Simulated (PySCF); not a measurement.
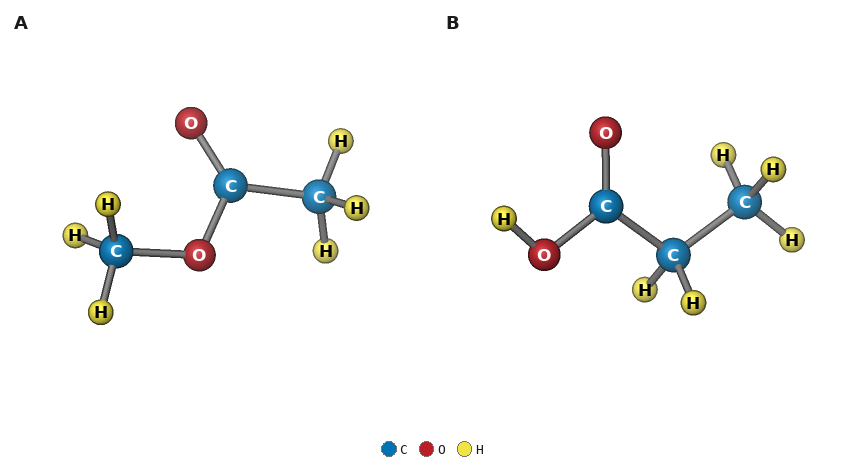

2 stationary structures of one formula. Geometries: PBE0-D3(BJ)/def2-SVP. Electronic energies: PBE0-D3(BJ)/def2-SVP (PySCF 2.14.0), without zero-point energy. No frequency run is at hand to confirm each as a minimum. Each is one conformer, not always the lowest.

### Are they conformers, stereoisomers or constitutional isomers?

They are constitutional isomers of C3H6O2: A `COC(C)=O`, B `CCC(=O)O`.

### Which is lowest in energy, and by how much?

B is lowest; A lies 0.462 eV above it.

Of two timed runs behind this (PBE0-D3(BJ)/def2-SVP geometry optimisation; inputs of 11 atoms), the shorter needed 47 s of wall time and the longer 54 s, on one thread (processor not recorded).
